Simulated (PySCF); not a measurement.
Run report: Ga$_{20}$P$_{20}$, excited-state calculation

- system: Ga$_{20}$P$_{20}$
- method: TDDFT PBE/def2-SVP, vertical, gas phase, core orbitals frozen in the response (PySCF 2.14.0)

The geometry comes from this level: GFN2-xTB.

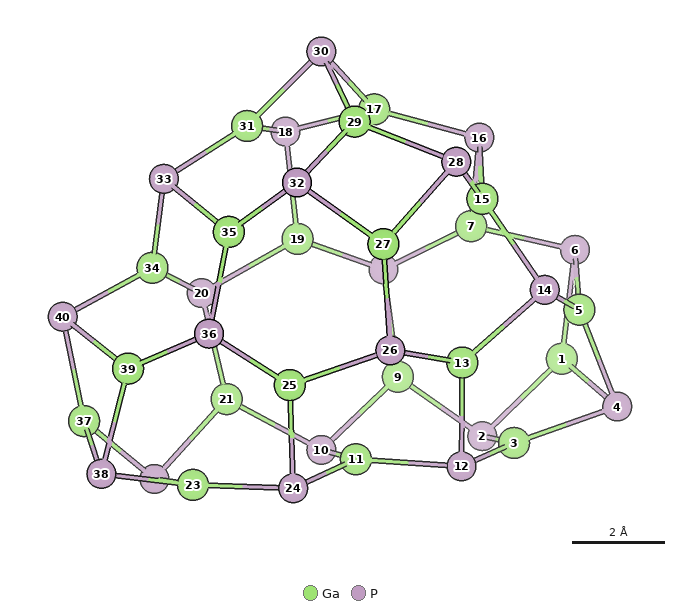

The input geometry (ball-and-stick view, seen at a tilt; atoms are numbered from 1 in the order of the input). Sticks mark near contacts. Bond lengths as drawn: Ga–P 2.37 to 2.49 Å.

**Input**
```
{"job": {"kind": "uv", "basis": "def2-SVP", "grid": 1, "kgrid": 0, "vcut": null, "nstates": 6, "ntriplets": 2, "tda": false, "delta": ["ip_vertical"], "pop": true, "xc": "PBE"}, "charge": 0, "multiplicity": 1}
Ga    -1.098805    -2.399481    -5.532460
P     -1.395354    -4.118887    -3.796529
Ga     0.953987    -3.343531    -3.717771
P      1.337476    -2.629938    -5.973618
Ga     0.945796    -0.388761    -5.225616
P     -1.394742     0.012505    -5.931108
Ga    -1.871422     0.686003    -3.690498
P     -3.152086    -0.631714    -2.104492
Ga    -1.812652    -2.633012    -1.982179
P     -1.196483    -3.858659     0.000192
Ga     1.113018    -3.170598     0.000205
P      2.550981    -3.031778    -1.948659
Ga     2.440861    -0.620884    -1.996919
P      2.487073     0.868391    -3.887259
Ga     1.048943     2.587732    -2.936075
P     -1.233242     3.041267    -3.652817
Ga    -1.972460     3.711512    -1.471770
P     -3.647538     2.721994    -0.000218
Ga    -2.821318     0.502863    -0.000100
P     -3.152706    -0.631397     2.104301
Ga    -1.813136    -2.632772     1.982260
P     -1.396304    -4.118452     3.796825
Ga     0.953188    -3.343178     3.718161
P      2.550446    -3.031624     1.949194
Ga     2.440542    -0.620852     1.997010
P      3.391977     0.309468     0.000002
Ga     2.910129     2.638547    -0.000174
P      2.443996     4.161832    -1.844936
Ga     0.964761     4.776375    -0.000210
P     -1.272592     5.556561    -0.000357
Ga    -1.972450     3.711720     1.471434
P      2.443833     4.161930     1.844517
P     -1.233509     3.041560     3.652577
Ga    -1.871916     0.686373     3.690306
Ga     1.048744     2.587906     2.935760
P      2.486554     0.868753     3.887488
Ga    -1.100017    -2.398828     5.532223
P      1.336790    -2.629266     5.973656
Ga     0.945168    -0.388392     5.225737
P     -1.395530     0.012731     5.930905
```

The first line tells a small driver script what to run in PySCF; the rest is the geometry in Å.

Launch command:
```bash
OMP_NUM_THREADS=8 python <driver script> task.json out
```

**Log**
```
start: PBE on a coarse grid of 255808 points
cycle   1  E = -45308.3937147198  dE = -5.063e+00  |g| = 3.103e+00  |ddm| = 9.592e+00
cycle   2  E = -45300.7218982016  dE =  7.672e+00  |g| = 6.365e+00  |ddm| = 1.070e+01
cycle   3  E = -45307.3689228828  dE = -6.647e+00  |g| = 2.469e+00  |ddm| = 1.056e+01
cycle   4  E = -45309.6224487475  dE = -2.254e+00  |g| = 4.034e-01  |ddm| = 4.075e+00
cycle   5  E = -45309.4937940144  dE =  1.287e-01  |g| = 6.763e-01  |ddm| = 1.774e+00
cycle   6  E = -45309.6831726090  dE = -1.894e-01  |g| = 1.121e-01  |ddm| = 1.209e+00
cycle   7  E = -45309.6871149302  dE = -3.942e-03  |g| = 5.807e-02  |ddm| = 2.688e-01
cycle   8  E = -45309.6882984547  dE = -1.184e-03  |g| = 2.806e-02  |ddm| = 1.358e-01
cycle   9  E = -45309.6885311207  dE = -2.327e-04  |g| = 1.554e-02  |ddm| = 6.811e-02
cycle  10  E = -45309.6886163103  dE = -8.519e-05  |g| = 4.378e-03  |ddm| = 3.006e-02
final grid: 255808 points
cycle  11  E = -45309.6885537704  dE =  6.254e-05  |g| = 1.365e-02  |ddm| = 3.122e-02
cycle  12  E = -45309.6875770229  dE =  9.767e-04  |g| = 4.838e-02  |ddm| = 1.072e-01
cycle  13  E = -45309.6886349231  dE = -1.058e-03  |g| = 5.567e-03  |ddm| = 8.709e-02
cycle  14  E = -45309.6886393196  dE = -4.396e-06  |g| = 9.143e-04  |ddm| = 1.012e-02
cycle  15  E = -45309.6886402856  dE = -9.660e-07  |g| = 2.851e-04  |ddm| = 1.920e-03
cycle  16  E = -45309.6886371389  dE =  3.147e-06  |g| = 9.534e-05  |ddm| = 5.571e-04
converged SCF energy = -45309.6886371389
Vertical ionisation energy (delta-SCF) = 6.8615 eV   <S^2> = 0.752

Static polarisability (au): isotropic 1159.031, principal 889.448 1175.516 1412.130

Singlet excitations
state   eV       nm        f      main configurations
  1   1.4574    850.7   0.00089   H->L 1.00
  2   1.5913    779.1   0.00034   H-1->L 0.99
  3   1.6465    753.0   0.00000   H-2->L 1.00
  4   1.7720    699.7   0.00022   H-3->L 0.99
  5   1.8322    676.7   0.00005   H->L+1 0.99
  6   1.8544    668.6   0.00068   H-4->L 0.99

Triplet excitations (Tamm-Dancoff, eV): 1.4139 1.5446
```

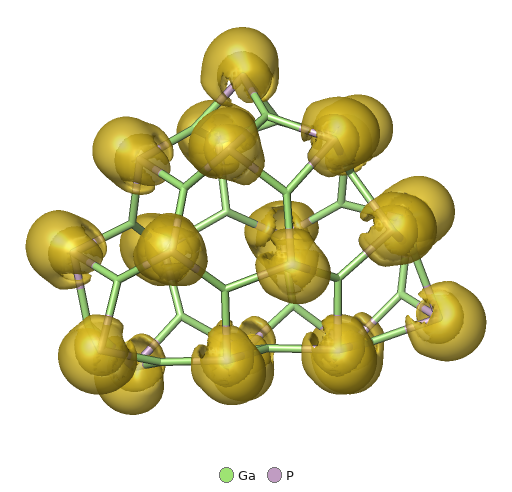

Isosurface of the electron localisation function at 0.75 (yellow), seen at a tilt. Only the valence region is drawn (cores and ρ < 0.01 e/Å³ removed). Values along the shortest contacts: Ga–P (2.37 Å): the ELF peaks at about 0.85 in the valence shell of P, 1.0 Å from its nucleus, and is about 0.70 at the midpoint. Ga–P (2.41 Å): the ELF peaks at about 0.85 in the valence shell of P, 1.0 Å from its nucleus, and is about 0.70 at the midpoint.

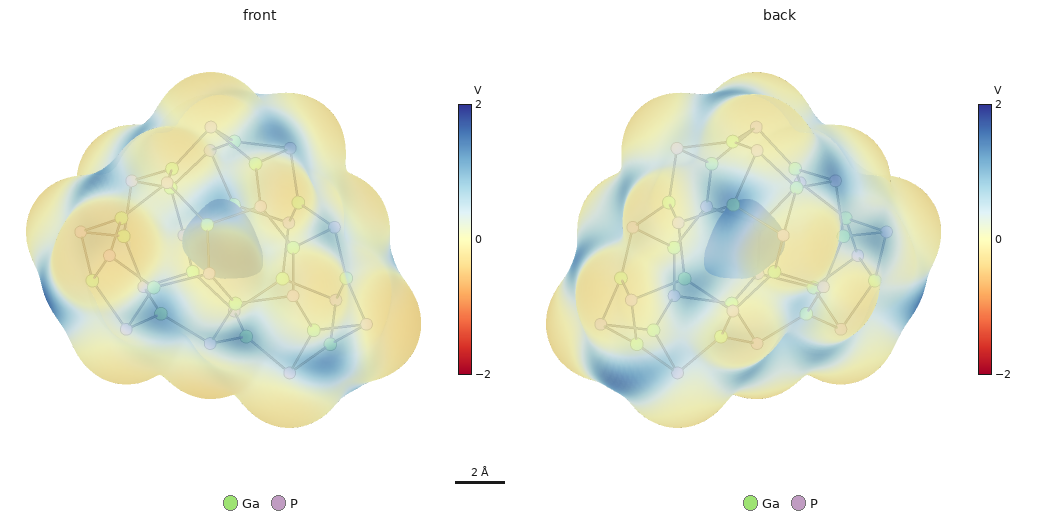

The molecular electrostatic potential painted on the density surface at 0.001 e/bohr³, seen at a tilt and from behind; red is negative and blue positive. Its dipole moment is 1.29 D.

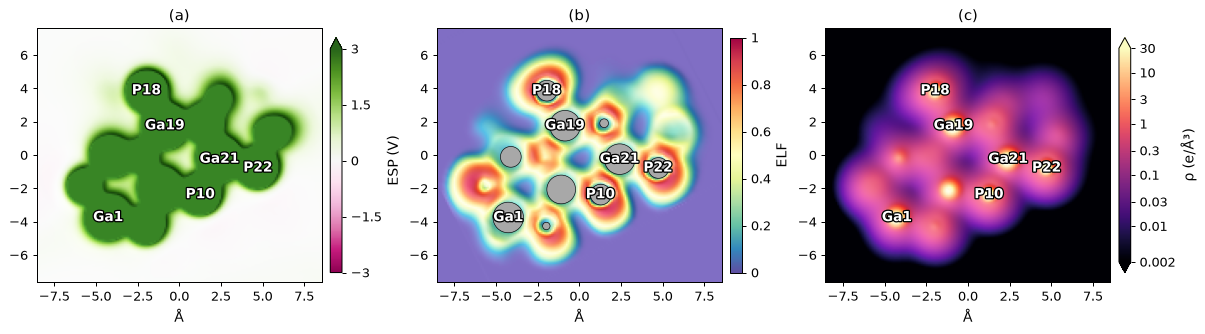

(a) molecular electrostatic potential; (b) ELF; (c) total electron density on the plane of atoms P10, Ga21 and P22. Grey discs, where drawn, cover atomic cores. Ga–P (2.37 Å): ρ is about 0.52 e/Å³ halfway; the ELF peaks at about 0.85 in the valence shell of P, 1.0 Å from its nucleus, and is about 0.70 at the midpoint. Ga–P (2.41 Å): ρ at the midpoint is about 0.49 e/Å³; the ELF peaks at about 0.85 in the valence shell of P, 1.0 Å from its nucleus, and is about 0.75 at the midpoint. The potential has no marked negative region in this plane.

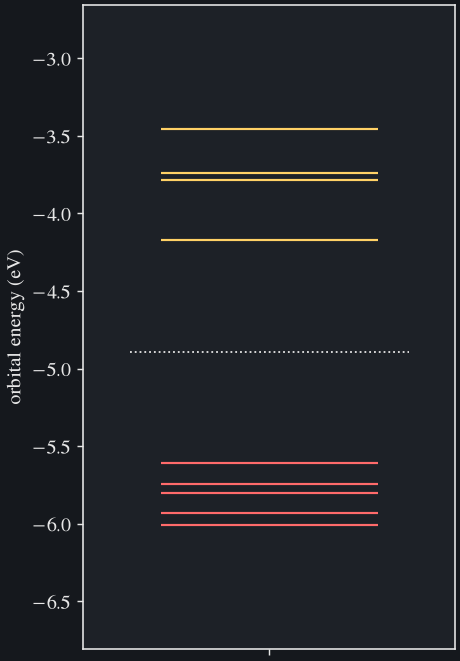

Orbital energies near the frontier; the dotted line parts filled from empty levels, and levels within 0.02 eV of each other stand side by side. Highest filled −5.61 eV, lowest empty −4.17 eV, 1.44 eV apart.

**Results in brief**

| quantity | value |
| --- | --- |
| outcome | converged |
| total energy | −45309.688637 hartree |
| HOMO | −5.61 eV |
| LUMO | −4.17 eV |
| dipole moment | 1.29 D |
| mean polarisability | 1159.03 a.u. |
| vertical ionisation energy | 6.86 eV |
| lowest singlet excitation | 1.46 eV |
| hardware | 8 CPU threads, shared host |
| wall time | 2.8 min (CPU time 13 min) |
| peak memory | 6.1 GiB |

**Remarks**

Spin–orbit coupling is left out, which matters for the heavy atoms.

Hardware used: 8 threads of Arm Neoverse V1. The machine was shared with other jobs.
